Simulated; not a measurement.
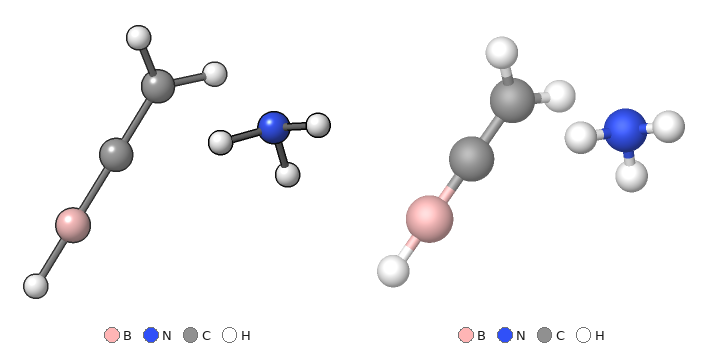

Figure made from data computed with an electronic-structure code.

Both panels show the same species.

### Which formula does it have?

C2H6BN, 10 atoms: 2 carbon, 6 hydrogen, 1 boron and 1 nitrogen. Judged by distances it falls into 2 fragments: C2H3B, NH3.

### What is the point group of this geometry?

Cs.

### How many bonds of each kind are drawn?

3 N–H, 2 C–H, 1 B–H, 1 C–B, 1 C–C. Sticks follow a distance rule.

The PBE0-D4/def2-TZVP run behind this (10 atoms in its input) took 86 s of wall time on 2 threads of Arm Neoverse V1. The host was shared, so the time is rough. The program was a development build.
